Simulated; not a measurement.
# Charge states of V_B–H₂ in BN

A B vacancy with two hydrogen atoms (V_B–H₂) in BN (P6₃mc), in a supercell of 128 atoms. The energies are r²SCAN results of an electronic-structure code. Formation energies are given with chemical potentials of the pure elements. For B that is the B-rich limit. Other conditions shift all charge states alike, by an amount that depends on the compounds of H too. Each straight piece belongs to one charge state, whose charge is the slope; dots mark the transition levels.

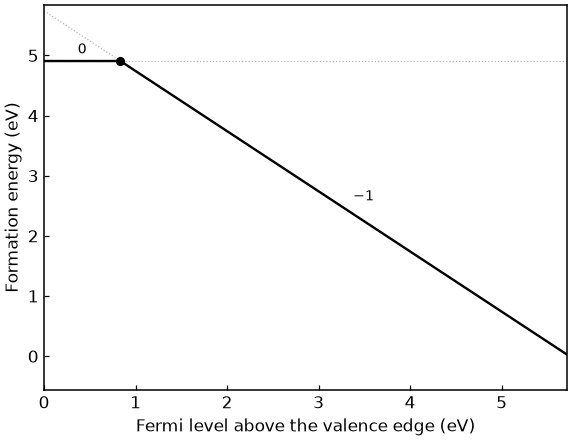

From the valence edge to the conduction edge the lowest charge state goes 0 → −1. The transition level is ε(0/−1) = 0.83 eV, counted from the valence edge.

Charge states from +1 to −1 were run. In charge state +1 carriers would sit in a band of the host, so it is left out. Charged states carry corrections for the periodic images and the potential's zero, of up to 0.39 eV. The gap is 5.72 eV in r²SCAN, as a rule still less than the measured one. H is taken from the pure element. If one of its compounds is more stable under these conditions, the defect costs more, by the same amount in every charge state.

Values given without a source come from calculations.

Wall times in the study that this comes from, which may hold more runs than are used here, all on 4 threads of Arm Neoverse V2, shared host:

| run | level | formula | atoms | charge | k-mesh | cutoff | runs | wall time |
| --- | --- | --- | --- | --- | --- | --- | --- | --- |
| relaxation of atoms | r2SCAN | B63H2N64 | 129 | -1 to +1 | 1×1×1 | 500 eV | 2 | 2.7 to 3.4 min each |
| relaxation of atoms | r2SCAN, spin-polarised | B63H2N64 | 129 | -1 to +1 | 1×1×1 | 500 eV | 3 | 7.3 to 14 min each |
| relaxation of atoms | r2SCAN | BN | 16 | 0 | 2×2×2 | 500 eV | 1 | 3.6 s |
| SCF and bands | r2SCAN | BN | 4 | 0 | 12×12×7 | 500 eV | 2 | 4.2 s each |
| SCF, from a saved state | r2SCAN | B63H2N64 | 129 | -1 to +1 | 2×2×2 | 500 eV | 2 | 3.1 to 3.4 min each |
| SCF, from a saved state | r2SCAN, spin-polarised | B63H2N64 | 129 | 0 | 2×2×2 | 500 eV | 4 | 6.6 to 7.1 min each |
| SCF and fields at the nuclei, from a saved state | r2SCAN, spin-polarised | B63H2N64 | 129 | -1 to +1 | 2×2×2 | 500 eV | 3 | 7.1 to 7.7 min each |
| SCF | r2SCAN | BN | 16 | 0 | 4×4×4 | 500 eV | 1 | 4.7 s |
| place-levels (post-processing) | r2SCAN | B63H2N64 | 129 | 0 | – | – | 1 | 0.8 s |

Each time is that of one step. Some steps read the files of earlier runs, which need not all be listed here.
